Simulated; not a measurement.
# The crystal structure of SnSe₂

SnSe₂, tetragonal, space group P4₂/mnm (No. 136), a = 6.478 Å and c = 3.976 Å. This is the relaxed structure, by r²SCAN.

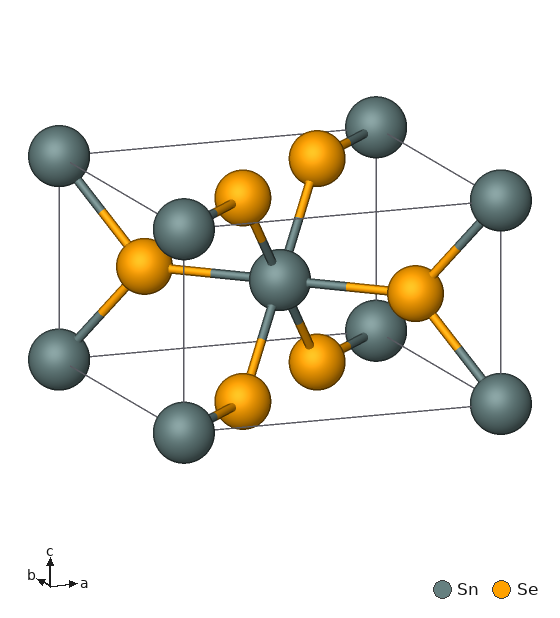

An atom on a face belongs half to this cell, one on an edge a quarter and one at a corner an eighth, since the neighbouring cells share it. That gives:

| element | place | drawn | share of each | atoms |
| --- | --- | --- | --- | --- |
| Sn | at a corner | 8 | 1/8 | 1 |
| Sn | inside | 1 | 1 | 1 |
| Se | on a face | 4 | 1/2 | 2 |
| Se | inside | 2 | 1 | 2 |

So the cell holds 2 Sn and 4 Se, which is two formula units of SnSe₂.

Its volume is 166.84 Å³ and the atoms in it weigh 553.30 u, so the density is 553.30 × 1.6605 / 166.84 = 5.51 g/cm³.

The structure was constructed for the calculation and doesn't come from an experiment.

Measured cost: 57 s on 8 threads of Arm Neoverse V2, shared host (cell relaxation, r2SCAN, SnSe2, 6 atoms, k-mesh 6×6×8, cutoff 500 eV).
